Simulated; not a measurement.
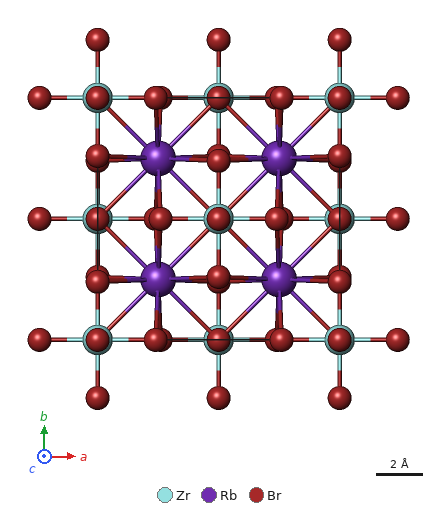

This is the input geometry for a relaxation of crystalline Rb₂ZrBr₆ (a generated structure, set up in Fm-3m). A ball-and-stick model of the conventional cell (4 times the calculation's cell), seen along the c axis. Lengths and directions refer to the drawn axes.

The start is a swapped structure.

Level of theory: DFT, PAW plane waves, r2SCAN.

Input
```yaml
crystal:
  lattice:
    - [0.0, 5.36633, 5.36633]
    - [5.36633, 0.0, 5.36633]
    - [5.36633, 5.36633, 0.0]
  atoms:
    - { symbol: Zr, position: [0.0, 0.0, 0.0] }
    - { symbol: Rb, position: [0.25, 0.25, 0.25] }
    - { symbol: Rb, position: [0.75, 0.75, 0.75] }
    - { symbol: Br, position: [0.76, 0.24, 0.24] }
    - { symbol: Br, position: [0.24, 0.76, 0.24] }
    - { symbol: Br, position: [0.24, 0.76, 0.76] }
    - { symbol: Br, position: [0.76, 0.24, 0.76] }
    - { symbol: Br, position: [0.24, 0.24, 0.76] }
    - { symbol: Br, position: [0.76, 0.76, 0.24] }
  symmetry: { tolerance: 0.0003 }
kpoints:
  mp_grid: { grid: [4, 4, 4], shift: [0, 0, 0] }
magnetization:
  spin_polarized: false
scf:
  occupations: { method: fermi_dirac }
  lower_state_search: "off"
hamiltonian:
  pseudopotentials: { kind: paw }
  xc: r2scan
basis:
  ecutwfc: 500
  fft_grid_basis: typed
relax:
  max_steps: 80
  cell: { p_target: 0.0 }
  f_tol: 0.03
output:
  forces: true
  stress: true
  eigenvalues: true
  bader: true
  populations: true
  elf: true
  write_potential: true
  volumetric_format: npy
  dos:
    e_range: [-12, 8]
    de: 0.05
    projected: { site_lists: { Br: [Br], Rb: [Rb], Zr: [Zr] } }
checkpoint:
  read: saved_state
```

Run as
```bash
dft run input.yaml --threads 2 --pin off --max-ram 2560MiB --backend cpu --events-out ev --progress --plain --runs-dir out
```

Q: Where does the relaxation end?

A: The largest moves relative to the cell, 0.049 Å, are those of Br4, Br5, Br6, Br7, Br8 and Br9. Br6 goes along −a. Rb and Zr stay in place. The drawn cell changes as follows: a = b = c 10.733 → 10.763 Å (+0.3 %); the volume changes by +0.9 %. Some distances before and after: Zr1–Br4 2.576 → 2.632 Å, Rb2–Br4 3.796 → 3.806 Å. The space group stays Fm-3m (No. 225). After 3 accepted moves (4 points after the start) the energy has fallen by 0.119 eV per cell of the calculation. The largest force component goes from 0.73 to 0.0039 eV/Å. Pressure: 1.78 GPa at the start and 0.03 GPa at the end. The SCF was repeated once at an unchanged geometry on a basis and grid sized afresh for the cell, which shifted the energy by 0.4 meV per cell of the calculation at most.

The structure at the end:

```
CELL_PARAMETERS angstrom
0.00000 5.38173 5.38173
5.38173 0.00000 5.38173
5.38173 5.38173 0.00000
ATOMIC_POSITIONS crystal
Zr 0.00000 0.00000 0.00000
Rb 0.25000 0.25000 0.25000
Rb 0.75000 0.75000 0.75000
Br 0.75545 0.24455 0.24455
Br 0.24455 0.75545 0.24455
Br 0.24455 0.75545 0.75545
Br 0.75545 0.24455 0.75545
Br 0.24455 0.24455 0.75545
Br 0.75545 0.75545 0.24455
```

Run time: the run behind this (9 atoms in its input) took 36 s of wall time on 2 threads of AMD EPYC 9R45 (Zen 5), with a peak memory of 1.7 GiB. The host was shared, and the program was a development build.
